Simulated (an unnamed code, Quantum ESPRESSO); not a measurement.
# honeycomb ZnO, 1 layer: response to a perpendicular field, part 3 of 5

Wanted: polarisability and gap of honeycomb ZnO, 1 layer against a perpendicular field.

Quantum ESPRESSO 7.5; plane-wave DFT, PBE, GBRV ultrasoft pseudopotentials; geometry and cross-check by the unnamed code with PAW datasets.

So far. Step 3 (Self-consistent run: no field): The run needed 10 iterations to bring the estimated error under 1e-09 Ry. Step 4 (Potential by pp.x): The vacuum is flat to 0.1 meV/Å, so its level is well defined. Inside the slab the curve depends on the local part of the pseudopotentials; only the vacuum level has a meaning of its own.

### Step 5. Band structure: no field

A bands run reads the converged density and follows the path given under K_POINTS.

f0.bands.in

```
&control
  prefix = 'f0.bands'
  outdir = './out'
  pseudo_dir = './pseudo'
  calculation = 'bands'
  tefield = .true.
  dipfield = .true.
/
&system
  ibrav = 0
  nat = 2
  ntyp = 2
  ecutwfc = 40
  ecutrho = 200
  occupations = 'smearing'
  smearing = 'fd'
  degauss = 0.004
  edir = 3
  emaxpos = 0.97
  eopreg = 0.04
  eamp = 0.0
  nbnd = 19
/
&electrons
  conv_thr = 1e-07
  mixing_beta = 0.4
  electron_maxstep = 120
  mixing_mode = 'local-TF'
/
ATOMIC_SPECIES
  O   15.9990  o_pbe_v1.2.uspp.F.UPF
  Zn  65.3800  zn_pbe_v1.uspp.F.UPF
CELL_PARAMETERS angstrom
  3.27765613452329 -0.00000000000000 0.00000000000000
  -1.63882806726165 2.83853347736708 0.00000000000000
  0.00000000000000 0.00000000000000 17.00000000000000
ATOMIC_POSITIONS crystal
  O   0.666666666667 0.333333333333 0.499999958694
  Zn  0.333333333333 0.666666666667 0.500000041306
K_POINTS crystal_b
4
  0.0000000000 0.0000000000 0.0000000000 14
  0.5000000000 0.0000000000 0.0000000000 14
  0.3333333333 0.3333333333 0.0000000000 14
  0.0000000000 0.0000000000 0.0000000000 1
```

Started as:

```sh
> cp -r out/f0.save out/f0.bands.save
> cp out/f0.xml out/f0.bands.xml
> OMP_NUM_THREADS=1 mpirun -n 4 pw.x -nk 4 -in f0.bands.in > f0.bands.out
```

Log:

```text
[banner, memory and clock lines left out]
Program PWSCF v.7.5 starts

          URL

     Presently no symmetry can be used with electric field

     Atomic positions and unit cell read from directory:
     ./out/f0.bands.save/

     G-vector sticks info

     bravais-lattice index     =            0
     lattice parameter (alat)  =       6.1939  a.u.
     unit-cell volume          =    1067.3404 (a.u.)^3
     number of atoms/cell      =            2
     number of atomic types    =            2
     number of electrons       =        26.00
     number of Kohn-Sham states=           19
     kinetic-energy cutoff     =      40.0000  Ry
     charge density cutoff     =     200.0000  Ry
     Exchange-correlation= SLA  PW   PBE  PBE
                           (   1   4   3   4   0   0   0)

     celldm(1)=   6.193872  celldm(2)=   0.000000  celldm(3)=   0.000000
     celldm(4)=   0.000000  celldm(5)=   0.000000  celldm(6)=   0.000000

     crystal axes: (cart. coord. in units of alat)
               a(1) = (   1.000000  -0.000000   0.000000 )
               a(2) = (  -0.500000   0.866025   0.000000 )
               a(3) = (   0.000000   0.000000   5.186633 )

     reciprocal axes: (cart. coord. in units 2 pi/alat)
               b(1) = (  1.000000  0.577350 -0.000000 )
               b(2) = (  0.000000  1.154701 -0.000000 )
               b(3) = ( -0.000000 -0.000000  0.192803 )

     PseudoPot. # 1 for O  read from file:
     ./pseudo/o_pbe_v1.2.uspp.F.UPF
     Pseudo is Ultrasoft + core correction, Zval =  6.0
     Generated by new atomic code, or converted to UPF format
     Using radial grid of  737 points,  5 beta functions with:
                l(1) =   0
                l(2) =   0
                l(3) =   1
                l(4) =   1
                l(5) =   2
     Q(r) pseudized with  8 coefficients,  rinner =    0.900   0.900   0.900
                                                       0.900   0.900

     PseudoPot. # 2 for Zn read from file:
     ./pseudo/zn_pbe_v1.uspp.F.UPF
     Pseudo is Ultrasoft, Zval = 20.0
     Generated by new atomic code, or converted to UPF format
     Using radial grid of  943 points,  6 beta functions with:
                l(1) =   0
                l(2) =   0
                l(3) =   1
                l(4) =   1
                l(5) =   2
                l(6) =   2
     Q(r) pseudized with  8 coefficients,  rinner =    1.100   1.100   1.100
                                                       1.100   1.100

     atomic species   valence    mass     pseudopotential
     O                 6.00    15.99900     O ( 1.00)
     Zn               20.00    65.38000     Zn( 1.00)

     No symmetry found

   Cartesian axes

     site n.     atom                  positions (alat units)
         1        O      tau(   1) = (   0.5000000   0.2886751   2.5933164  )
         2        Zn     tau(   2) = (  -0.0000000   0.5773503   2.5933168  )

     number of k points=    43  Fermi-Dirac smearing, width (Ry)=  0.0040
                       cart. coord. in units 2pi/alat
        k(    1) = (   0.0000000   0.0000000   0.0000000), wk =   0.0465116
        k(    2) = (   0.0357143   0.0206197   0.0000000), wk =   0.0465116
        k(    3) = (   0.0714286   0.0412393   0.0000000), wk =   0.0465116
        k(    4) = (   0.1071429   0.0618590   0.0000000), wk =   0.0465116
        k(    5) = (   0.1428571   0.0824786   0.0000000), wk =   0.0465116
        k(    6) = (   0.1785714   0.1030983   0.0000000), wk =   0.0465116
        k(    7) = (   0.2142857   0.1237179   0.0000000), wk =   0.0465116
        k(    8) = (   0.2500000   0.1443376   0.0000000), wk =   0.0465116
        k(    9) = (   0.2857143   0.1649572   0.0000000), wk =   0.0465116
        k(   10) = (   0.3214286   0.1855769   0.0000000), wk =   0.0465116
        k(   11) = (   0.3571429   0.2061965   0.0000000), wk =   0.0465116
        k(   12) = (   0.3928571   0.2268162   0.0000000), wk =   0.0465116
        k(   13) = (   0.4285714   0.2474358   0.0000000), wk =   0.0465116
        k(   14) = (   0.4642857   0.2680555   0.0000000), wk =   0.0465116
        k(   15) = (   0.5000000   0.2886751   0.0000000), wk =   0.0465116
        k(   16) = (   0.4880952   0.3092948   0.0000000), wk =   0.0465116
        k(   17) = (   0.4761905   0.3299144   0.0000000), wk =   0.0465116
        k(   18) = (   0.4642857   0.3505341   0.0000000), wk =   0.0465116
        k(   19) = (   0.4523810   0.3711537   0.0000000), wk =   0.0465116
        k(   20) = (   0.4404762   0.3917734   0.0000000), wk =   0.0465116
        k(   21) = (   0.4285714   0.4123930   0.0000000), wk =   0.0465116
        k(   22) = (   0.4166667   0.4330127   0.0000000), wk =   0.0465116
        k(   23) = (   0.4047619   0.4536324   0.0000000), wk =   0.0465116
        k(   24) = (   0.3928571   0.4742520   0.0000000), wk =   0.0465116
        k(   25) = (   0.3809524   0.4948717   0.0000000), wk =   0.0465116
        k(   26) = (   0.3690476   0.5154913   0.0000000), wk =   0.0465116
        k(   27) = (   0.3571429   0.5361110   0.0000000), wk =   0.0465116
        k(   28) = (   0.3452381   0.5567306   0.0000000), wk =   0.0465116
        k(   29) = (   0.3333333   0.5773503   0.0000000), wk =   0.0465116
        k(   30) = (   0.3095238   0.5361110   0.0000000), wk =   0.0465116
        k(   31) = (   0.2857143   0.4948717   0.0000000), wk =   0.0465116
        k(   32) = (   0.2619048   0.4536324   0.0000000), wk =   0.0465116
        k(   33) = (   0.2380952   0.4123930   0.0000000), wk =   0.0465116
        k(   34) = (   0.2142857   0.3711537   0.0000000), wk =   0.0465116
        k(   35) = (   0.1904762   0.3299144   0.0000000), wk =   0.0465116
        k(   36) = (   0.1666667   0.2886751   0.0000000), wk =   0.0465116
        k(   37) = (   0.1428571   0.2474358   0.0000000), wk =   0.0465116
        k(   38) = (   0.1190476   0.2061965   0.0000000), wk =   0.0465116
        k(   39) = (   0.0952381   0.1649572   0.0000000), wk =   0.0465116
        k(   40) = (   0.0714286   0.1237179   0.0000000), wk =   0.0465116
        k(   41) = (   0.0476190   0.0824786   0.0000000), wk =   0.0465116
        k(   42) = (   0.0238095   0.0412393   0.0000000), wk =   0.0465116
        k(   43) = (   0.0000000   0.0000000   0.0000000), wk =   0.0465116

     Dense  grid:    50821 G-vectors     FFT dimensions: (  27,  27, 150)

     Smooth grid:    36573 G-vectors     FFT dimensions: (  25,  25, 135)

     The potential is recalculated from file :
     ./out/f0.bands.save/charge-density

     negative rho (up, down):  5.248E-04 0.000E+00

     Adding external electric field

     Computed dipole along edir(3) :
[...]
k = 0.3571 0.2062 0.0000 (  4581 PWs)   bands (ev):

  -126.8881 -81.2261 -81.0033 -81.0022 -20.1552  -9.1872  -8.5959  -8.3055
    -7.8822  -7.7578  -6.1634  -4.5940  -4.3192   1.8247   2.6311   4.0687
     4.7727   5.0887   5.9975

          k = 0.3929 0.2268 0.0000 (  4573 PWs)   bands (ev):

  -126.8881 -81.2261 -81.0035 -81.0022 -20.1146  -9.1295  -8.5065  -8.3367
    -7.8854  -7.7433  -6.4400  -4.7519  -4.1921   2.2192   2.8189   4.5387
     5.1673   5.2507   5.9548

          k = 0.4286 0.2474 0.0000 (  4562 PWs)   bands (ev):

  -126.8881 -81.2261 -81.0036 -81.0023 -20.0838  -9.0736  -8.4347  -8.3592
    -7.8878  -7.7292  -6.6609  -4.8744  -4.0957   2.5819   2.9802   4.8661
     5.2595   5.5532   6.3039

          k = 0.4643 0.2681 0.0000 (  4560 PWs)   bands (ev):

  -126.8881 -81.2261 -81.0037 -81.0023 -20.0646  -9.0319  -8.3879  -8.3728
    -7.8893  -7.7176  -6.8067  -4.9523  -4.0355   2.8649   3.0927   4.7304
     5.7377   5.8407   6.7326

          k = 0.5000 0.2887 0.0000 (  4576 PWs)   bands (ev):

  -126.8881 -81.2261 -81.0037 -81.0023 -20.0580  -9.0162  -8.3774  -8.3716
    -7.8898  -7.7129  -6.8583  -4.9791  -4.0150   2.9799   3.1337   4.6394
     5.9347   6.2728   6.4095

          k = 0.4881 0.3093 0.0000 (  4574 PWs)   bands (ev):

  -126.8881 -81.2261 -81.0037 -81.0023 -20.0574  -9.0139  -8.3770  -8.3676
    -7.8909  -7.7119  -6.8592  -4.9962  -4.0130   2.9964   3.1389   4.6456
     5.9405   6.2810   6.4172

          k = 0.4762 0.3299 0.0000 (  4572 PWs)   bands (ev):

  -126.8881 -81.2261 -81.0037 -81.0023 -20.0555  -9.0072  -8.3759  -8.3560
    -7.8941  -7.7087  -6.8618  -5.0467  -4.0070   3.0448   3.1547   4.6642
     5.9576   6.3055   6.4404

          k = 0.4643 0.3505 0.0000 (  4564 PWs)   bands (ev):

  -126.8881 -81.2261 -81.0036 -81.0023 -20.0523  -8.9961  -8.3741  -8.3369
    -7.8993  -7.7031  -6.8660  -5.1284  -3.9973   3.1221   3.1806   4.6959
     5.9859   6.3461   6.4791

          k = 0.4524 0.3712 0.0000 (  4576 PWs)   bands (ev):

  -126.8881 -81.2261 -81.0036 -81.0024 -20.0481  -8.9811  -8.3717  -8.3112
    -7.9061  -7.6944  -6.8716  -5.2378  -3.9842   3.2163   3.2234   4.7416
     6.0247   6.4025   6.5333

          k = 0.4405 0.3918 0.0000 (  4594 PWs)   bands (ev):

  -126.8881 -81.2261 -81.0036 -81.0024 -20.0429  -8.9625  -8.3688  -8.2799
    -7.9143  -7.6816  -6.8782  -5.3708  -3.9682   3.2610   3.3427   4.8024
     6.0733   6.4741   6.6031

          k = 0.4286 0.4124 0.0000 (  4574 PWs)   bands (ev):

  -126.8881 -81.2261 -81.0036 -81.0025 -20.0370  -8.9409  -8.3657  -8.2447
    -7.9234  -7.6633  -6.8854  -5.5228  -3.9501   3.3137   3.4729   4.8799
     6.1305   6.5599   6.6885

          k = 0.4167 0.4330 0.0000 (  4570 PWs)   bands (ev):

  -126.8881 -81.2261 -81.0035 -81.0026 -20.0307  -8.9170  -8.3625  -8.2077
    -7.9330  -7.6376  -6.8924  -5.6888  -3.9305   3.3731   3.6069   4.9756
     6.1945   6.6585   6.7896

          k = 0.4048 0.4536 0.0000 (  4558 PWs)   bands (ev):

  -126.8881 -81.2260 -81.0035 -81.0026 -20.0241  -8.8918  -8.3594  -8.1716
    -7.9426  -7.6024  -6.8985  -5.8642  -3.9104   3.4371   3.7377   5.0904
     6.2626   6.7666   6.9060

          k = 0.3929 0.4743 0.0000 (  4548 PWs)   bands (ev):

  -126.8881 -81.2260 -81.0035 -81.0027 -20.0176  -8.8662  -8.3566  -8.1390
    -7.9516  -7.5560  -6.9027  -6.0442  -3.8905   3.5035   3.8595   5.2237
     6.3312   6.8775   7.0372

          k = 0.3810 0.4949 0.0000 (  4540 PWs)   bands (ev):

  -126.8881 -81.2260 -81.0034 -81.0028 -20.0116  -8.8415  -8.3543  -8.1120
    -7.9596  -7.4978  -6.9036  -6.2240  -3.8719   3.5688   3.9679   5.3725
     6.3951   6.9722   7.1820

          k = 0.3690 0.5155 0.0000 (  4548 PWs)   bands (ev):

  -126.8881 -81.2260 -81.0034 -81.0029 -20.0063  -8.8193  -8.3525  -8.0915
    -7.9662  -7.4294  -6.8995  -6.3981  -3.8557   3.6289   4.0598   5.5299
     6.4478   7.0051   7.3392

          k = 0.3571 0.5361 0.0000 (  4556 PWs)   bands (ev):

  -126.8881 -81.2260 -81.0033 -81.0029 -20.0021  -8.8013  -8.3515  -8.0776
    -7.9711  -7.3566  -6.8880  -6.5588  -3.8429   3.6788   4.1320   5.6823
     6.4838   6.9397   7.5088

          k = 0.3452 0.5567 0.0000 (  4546 PWs)   bands (ev):

  -126.8881 -81.2260 -81.0033 -81.0030 -19.9993  -8.7892  -8.3509  -8.0697
    -7.9741  -7.2929  -6.8671  -6.6914  -3.8344   3.7127   4.1805   5.8030
     6.5012   6.8350   7.6576

          k = 0.3333 0.5774 0.0000 (  4554 PWs)   bands (ev):

  -126.8881 -81.2260 -81.0033 -81.0030 -19.9983  -8.7849  -8.3508  -8.0671
    -7.9751  -7.2644  -6.8502  -6.7535  -3.8314   3.7251   4.1987   5.8506
     6.5051   6.7853   7.6671

          k = 0.3095 0.5361 0.0000 (  4542 PWs)   bands (ev):

  -126.8881 -81.2260 -81.0033 -81.0029 -20.0028  -8.8042  -8.3506  -8.0789
    -7.9714  -7.3725  -6.8290  -6.5944  -3.8453   3.6703   4.1040   5.7276
     6.4980   6.8814   7.2338

          k = 0.2857 0.4949 0.0000 (  4540 PWs)   bands (ev):

  -126.8881 -81.2260 -81.0034 -81.0028 -20.0176  -8.8619  -8.3480  -8.1243
    -7.9617  -7.5410  -6.7200  -6.3051  -3.8909   3.5117   3.7905   5.6124
     6.3149   6.3849   7.2194

          k = 0.2619 0.4536 0.0000 (  4558 PWs)   bands (ev):

  -126.8881 -81.2261 -81.0034 -81.0027 -20.0439  -8.9481  -8.3399  -8.2172
    -7.9481  -7.6555  -6.5525  -5.9641  -3.9721   3.2832   3.3134   5.4460
     5.8066   5.9811   6.7742

          k = 0.2381 0.4124 0.0000 (  4552 PWs)   bands (ev):

  -126.8881 -81.2261 -81.0033 -81.0026 -20.0817  -9.0458  -8.3476  -8.3237
    -7.9326  -7.7151  -6.3316  -5.5967  -4.0896   2.7688   3.0239   4.8701
     5.4623   5.7463   6.3043

          k = 0.2143 0.3712 0.0000 (  4562 PWs)   bands (ev):

  -126.8881 -81.2261 -81.0032 -81.0024 -20.1303  -9.1384  -8.4921  -8.2976
    -7.9168  -7.7466  -6.0622  -5.2182  -4.2408   2.2115   2.7596   4.2806
     4.9583   5.3890   6.2989

          k = 0.1905 0.3299 0.0000 (  4560 PWs)   bands (ev):

  -126.8881 -81.2261 -81.0031 -81.0023 -20.1875  -9.2147  -8.6361  -8.2606
    -7.9019  -7.7675  -5.7509  -4.8415  -4.4195   1.6659   2.5030   3.7427
     4.5024   4.8861   6.5501

          k = 0.1667 0.2887 0.0000 (  4572 PWs)   bands (ev):

  -126.8881 -81.2261 -81.0029 -81.0022 -20.2504  -9.2694  -8.7730  -8.2129
    -7.8886  -7.7849  -5.4054  -4.6173  -4.4788   1.1421   2.2597   3.2632
     4.1038   4.4072   6.2516

          k = 0.1429 0.2474 0.0000 (  4554 PWs)   bands (ev):

  -126.8881 -81.2261 -81.0027 -81.0021 -20.3155  -9.3021  -8.8988  -8.1556
    -7.8773  -7.8010  -5.0335  -4.8244  -4.1417   0.6446   2.0337   2.8445
     3.7641   3.9781   5.9689

          k = 0.1190 0.2062 0.0000 (  4548 PWs)   bands (ev):

  -126.8882 -81.2262 -81.0024 -81.0020 -20.3789  -9.3159  -9.0106  -8.0911
    -7.8681  -7.8162  -5.0300  -4.6441  -3.8409   0.1748   1.8294   2.4877
     3.4818   3.6068   5.7297

          k = 0.0952 0.1650 0.0000 (  4533 PWs)   bands (ev):

  -126.8882 -81.2262 -81.0022 -81.0019 -20.4369  -9.3156  -9.1058  -8.0231
    -7.8608  -7.8303  -5.2230  -4.2479  -3.5851  -0.2659   1.6524   2.1938
     3.2544   3.2974   5.5358

          k = 0.0714 0.1237 0.0000 (  4557 PWs)   bands (ev):

  -126.8882 -81.2262 -81.0020 -81.0018 -20.4859  -9.3071  -9.1823  -7.9574
    -7.8555  -7.8425  -5.3919  -3.8596  -3.3811  -0.6732   1.5081   1.9637
     3.0531   3.0795   5.3866

          k = 0.0476 0.0825 0.0000 (  4575 PWs)   bands (ev):

  -126.8882 -81.2262 -81.0019 -81.0018 -20.5232  -9.2960  -9.2383  -7.9012
    -7.8520  -7.8519  -5.5248  -3.5031  -3.2332  -1.0336   1.4013   1.7985
     2.8764   2.9554   5.2258

          k = 0.0238 0.0412 0.0000 (  4587 PWs)   bands (ev):

  -126.8882 -81.2262 -81.0018 -81.0018 -20.5464  -9.2872  -9.2724  -7.8628
    -7.8580  -7.8498  -5.6105  -3.2260  -3.1437  -1.3087   1.3358   1.6990
     2.7695   2.8813   5.1237

          k = 0.0000 0.0000 0.0000 (  4613 PWs)   bands (ev):

  -126.8882 -81.2262 -81.0017 -81.0017 -20.5543  -9.2838  -9.2838  -7.8601
    -7.8491  -7.8491  -5.6402  -3.1138  -3.1138  -1.4196   1.3138   1.6657
     2.7337   2.8566   5.0896

     XML data file, pseudopotentials, collected wavefunctions

[key lines of the parts left out:]
Dipole field          0.0000 Ry au,
```

This step gave:

- conduction bottom, on the run's zero: -1.420 eV

Band numbers count within the set of bands kept for display. The electronic bands at the labelled points (eV, zero at the highest filled level of the SCF mesh; v1 is the highest filled band, c1 the lowest empty one):

```csv
point,v4,v3,v2,v1,c1,c2,c3,c4
Γ,-4.74,-2.53,0.00,0.00,1.69,4.43,4.78,5.85
M,-4.60,-3.74,-1.87,-0.90,6.09,6.25,7.75,9.05
K,-4.15,-3.74,-3.64,-0.72,6.84,7.31,8.96,9.62
Γ,-4.74,-2.53,0.00,0.00,1.69,4.43,4.78,5.85
```

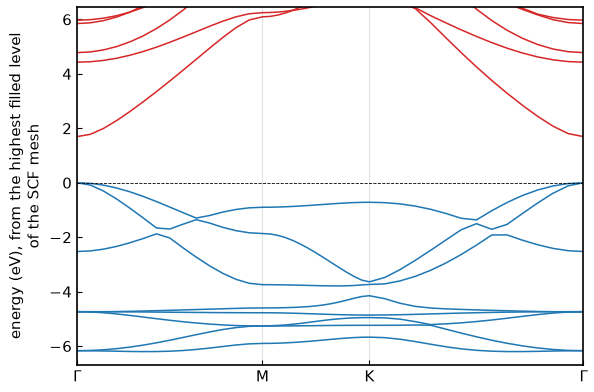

Electronic bands along the path; lines of filled and empty bands in two colours.

Along this path the valence top lies at Γ and the conduction bottom at Γ.

### Step 6. Self-consistent run: field 0.1 V/Å

eamp is the field in Hartree atomic units (1 a.u. = 51.42 V/Å). With dipfield on, it is the field in the vacuum beside an isolated sheet. The run starts from the density of the one before.

f1.in

```
&control
  prefix = 'f1'
  outdir = './out'
  pseudo_dir = './pseudo'
  calculation = 'scf'
  tprnfor = .true.
  tefield = .true.
  dipfield = .true.
/
&system
  ibrav = 0
  nat = 2
  ntyp = 2
  ecutwfc = 40
  ecutrho = 200
  occupations = 'smearing'
  smearing = 'fd'
  degauss = 0.004
  edir = 3
  emaxpos = 0.97
  eopreg = 0.04
  eamp = 0.00194469
/
&electrons
  conv_thr = 1e-09
  mixing_beta = 0.4
  electron_maxstep = 120
  mixing_mode = 'plain'
  startingpot = 'file'
/
ATOMIC_SPECIES
  O   15.9990  o_pbe_v1.2.uspp.F.UPF
  Zn  65.3800  zn_pbe_v1.uspp.F.UPF
CELL_PARAMETERS angstrom
  3.27765613452329 -0.00000000000000 0.00000000000000
  -1.63882806726165 2.83853347736708 0.00000000000000
  0.00000000000000 0.00000000000000 17.00000000000000
ATOMIC_POSITIONS crystal
  O   0.666666666667 0.333333333333 0.499999958694
  Zn  0.333333333333 0.666666666667 0.500000041306
K_POINTS automatic
  12 12 1 0 0 0
```

Started as:

```sh
> cp -r out/f0.save out/f1.save
> OMP_NUM_THREADS=1 mpirun -n 4 pw.x -nk 4 -in f1.in > f1.out
```

Log:

```text
[banner, memory and clock lines left out]
Program PWSCF v.7.5 starts
[...]
number of electrons       =        26.00
     number of Kohn-Sham states=           17
     kinetic-energy cutoff     =      40.0000  Ry
     charge density cutoff     =     200.0000  Ry
[...]
number of k points=    74  Fermi-Dirac smearing, width (Ry)=  0.0040
[...]
Dense  grid:    50821 G-vectors     FFT dimensions: (  27,  27, 150)
[...]
The initial density is read from file :
[...]
negative rho (up, down):  5.248E-04 0.000E+00
[...]
Starting wfcs are   17 randomized atomic wfcs
[...]
negative rho (up, down):  5.244E-04 0.000E+00
[...]
estimated scf accuracy    <       0.00023666 Ry
[...]
negative rho (up, down):  5.244E-04 0.000E+00
[...]
estimated scf accuracy    <       0.00000693 Ry
[...]
negative rho (up, down):  5.244E-04 0.000E+00
[...]
estimated scf accuracy    <       0.00000021 Ry
[...]
negative rho (up, down):  5.244E-04 0.000E+00
[...]
estimated scf accuracy    <       0.00000003 Ry
[...]
negative rho (up, down):  5.244E-04 0.000E+00
[...]
estimated scf accuracy    <          4.2E-09 Ry
[...]
negative rho (up, down):  5.244E-04 0.000E+00
[...]
estimated scf accuracy    <          2.1E-09 Ry
[...]
negative rho (up, down):  5.245E-04 0.000E+00
[...]
Computed dipole along edir(3) :
        Dipole                0.0215 Ry au,          0.0548 Debye
        Dipole field          0.0003 Ry au,
        E field amplitude [Ha a.u.]:  1.9447E-03
        Potential amp.        0.1043 Ry
        Total length         30.8403 bohr
[...]
the Fermi energy is    -2.2269 ev
!    total energy              =    -493.88278157 Ry
     estimated scf accuracy    <          2.8E-10 Ry
     smearing contrib. (-TS)   =      -0.00000000 Ry
     internal energy E=F+TS    =    -493.88278157 Ry
[...]
one-electron contribution =   -1543.69186507 Ry
     hartree contribution      =     771.19450315 Ry
     xc contribution           =     -49.52691437 Ry
     ewald contribution        =     328.14157307 Ry
     electric field correction =      -0.00007834 Ry
     convergence has been achieved in   7 iterations
     negative rho (up, down):  5.245E-04 0.000E+00
[...]
Total force =     0.001696     Total SCF correction =     0.000227
[...]
```

Numbers from this step:

| Property | Result |
| --- | --- |
| free energy | -6719.6176 eV |
| Fermi energy | -2.227 eV |
| dipole along the normal | 0.01141 e·Å |
| valence top, on the run's zero | -3.100 eV |
| conduction bottom, on the run's zero | -1.407 eV |
| gap by band count | 1.693 eV |

The dipole goes from 0.0000 to 0.0114 e Å, 0.1141 e Å per V/Å.

### Step 7. Potential by pp.x

f1.pot.in

```
&inputpp
  prefix = 'f1'
  outdir = './out'
  filplot = 'f1.pot.dat'
  plot_num = 11
/
```

Started as:

```sh
> OMP_NUM_THREADS=1 mpirun -n 4 pp.x -in f1.pot.in > f1.pot.out
```

Read from the output:

```
slope of the potential above                                          : 0.1000 eV/Å
upper vacuum line continued to the top atoms, over the valence top    : 5.103 eV
slope of the potential below                                          : 0.09997 eV/Å
lower vacuum line continued to the bottom atoms, over the valence top : 5.325 eV
```

The slope in the vacuum is 0.100 eV/Å for an applied 0.10 V/Å, as it should be.

(Part 3 of 5 ends here.)

[Logs are printed without paths, hosts, clocks, repeated set-up lines and the standing remarks that a program may print on its own settings, such as how far it seeks lower states.]

[Hosts, paths, dates, database ids (printed as entryN), source tags and the programs' standing remarks are cut or masked in the printed files.]

[Maps of the electrostatic potential energy from the unnamed code leave out the sawtooth potential of an applied field or a dipole correction, so their vacuum need not be flat; planar profiles and work functions include it.]
